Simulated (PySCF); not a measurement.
# Run report: C$_{3}$H$_{7}$OP, excited-state calculation

C$_{3}$H$_{7}$OP, computed with TDDFT CAM-B3LYP/def2-SVPD, vertical, IEF-PCM acetone (non-equilibrium linear response), core orbitals frozen in the response (PySCF 2.14.0).

The geometry comes from this level: PBE0-D3(BJ)/def2-SVP. It belongs to a series of runs on one base structure; here: solvent acetone.

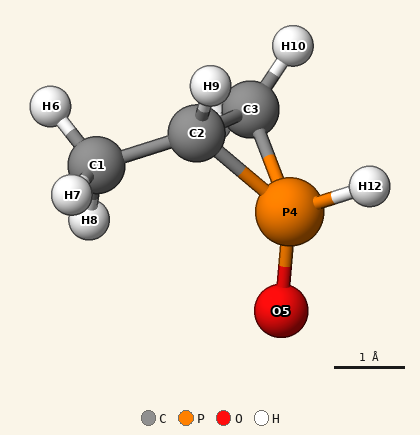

The structure (ball-and-stick view, seen at a tilt; atoms are numbered from 1 in the order of the input).

**Input**
```
{"job": {"kind": "uv", "xc": "CAM-B3LYP", "basis": "def2-SVPD", "solvent": "acetone", "nstates": 6, "ntriplets": 0}, "charge": 0, "multiplicity": 1}
C     -1.167718     0.685167    -0.718368
C     -0.207839     0.371253     0.402033
C      1.293524     0.159781     0.045941
P      0.419058    -1.302972     0.598231
O      0.066778    -2.505151    -0.214407
H     -1.023411     1.713868    -1.085834
H     -2.209731     0.583256    -0.381319
H     -1.027751    -0.004075    -1.565006
H     -0.381552     0.934755     1.327634
H      2.055873     0.637775     0.669967
H      1.519487     0.195594    -1.026378
H      0.730169    -1.491868     1.968197
```

The first line tells a small driver script what to run in PySCF; the rest is the geometry in Å.

Command:
```bash
OMP_NUM_THREADS=1 python <driver script> task.json out
```

**Output**
```
coarse grid: 10312 points
cycle   1  E = -534.5403888827  dE =  8.309e-01  |g| = 8.324e-01  |ddm| = 4.952e+00
cycle   2  E = -534.3031263457  dE =  2.373e-01  |g| = 1.390e+00  |ddm| = 1.877e+00
cycle   3  E = -534.6813429890  dE = -3.782e-01  |g| = 8.447e-02  |ddm| = 1.132e+00
cycle   4  E = -534.6827152269  dE = -1.372e-03  |g| = 4.503e-02  |ddm| = 1.730e-01
cycle   5  E = -534.6832378289  dE = -5.226e-04  |g| = 4.040e-03  |ddm| = 7.063e-02
cycle   6  E = -534.6832420219  dE = -4.193e-06  |g| = 1.802e-03  |ddm| = 1.022e-02
final grid: 94368 points
cycle   7  E = -534.7637513987  dE = -1.991e-05  |g| = 3.400e-03  |ddm| = 5.480e-02
cycle   8  E = -534.7637505556  dE =  8.431e-07  |g| = 4.061e-03  |ddm| = 1.080e-02
cycle   9  E = -534.7637544029  dE = -3.847e-06  |g| = 6.079e-04  |ddm| = 4.609e-03
cycle  10  E = -534.7637544694  dE = -6.650e-08  |g| = 1.593e-04  |ddm| = 6.104e-04
cycle  11  E = -534.7637544751  dE = -5.646e-09  |g| = 3.568e-05  |ddm| = 3.158e-04
cycle  12  E = -534.7637544754  dE = -3.657e-10  |g| = 5.873e-06  |ddm| = 8.252e-05
```

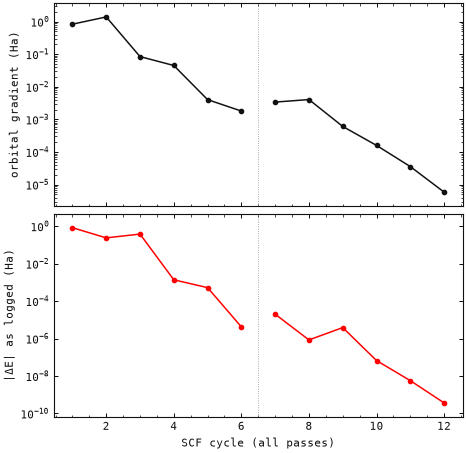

Convergence of the self-consistent field: orbital gradient and size of the energy change against the SCF cycle. The dotted line marks the change from a coarse to the final integration grid. The first 6 cycles use a coarse grid, the final grid takes over at cycle 7, and the field converges after 12 cycles in all.

```
converged SCF energy = -534.7637544754

Static polarisability (au): isotropic 82.006, principal 73.625 79.283 93.110

Singlet excitations
state   eV       nm        f      main configurations
  1   6.1323    202.2   0.00752   H->L 0.81
  2   7.0316    176.3   0.00672   H-1->L 0.68, H->L+2 0.10
  3   7.0846    175.0   0.00209   H->L+1 0.90
  4   7.4144    167.2   0.21409   H->L+2 0.75, H-1->L 0.11
  5   7.7999    159.0   0.01238   H-1->L+2 0.36, H->L+3 0.31
  6   7.8310    158.3   0.00329   H->L+3 0.43, H-1->L+2 0.28
```

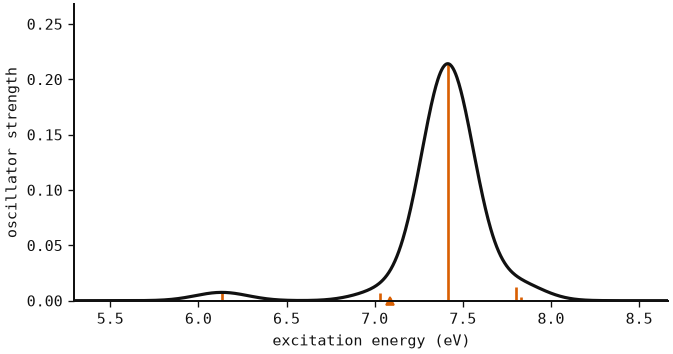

Computed excitations as sticks (degenerate states added up, dark ones marked on the axis), with a Gaussian envelope of 0.35 eV full width at half maximum, scaled to the tallest. Of the 6 states the lowest lies at 6.13 eV (f = 0.008); the strongest line is at 7.41 eV, or 167 nm (f = 0.214).

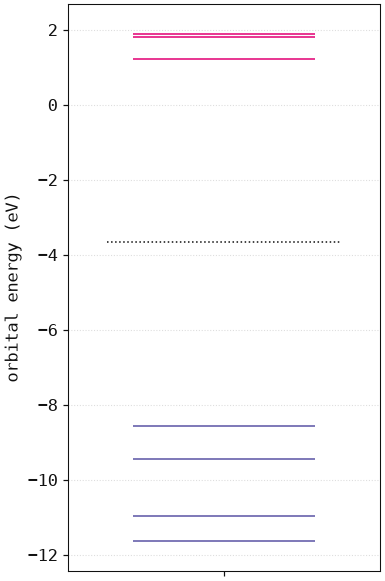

Orbital energies near the frontier; the dotted line parts filled from empty levels, and levels within 0.02 eV of each other stand side by side. Highest filled −8.56 eV, lowest empty 1.22 eV, 9.78 eV apart.

**Results in brief**

| quantity | value |
| --- | --- |
| outcome | converged |
| total energy | −534.763754 hartree |
| HOMO | −8.56 eV |
| LUMO | 1.22 eV |
| dipole moment | 5.71 D |
| mean polarisability | 82.01 a.u. |
| lowest excitation | 6.13 eV |
| hardware | 1 CPU thread, shared host |
| wall time | 27 s |
| peak memory | 0.85 GiB |

Hardware used: one thread of Arm Neoverse N1. The machine was shared with other jobs.
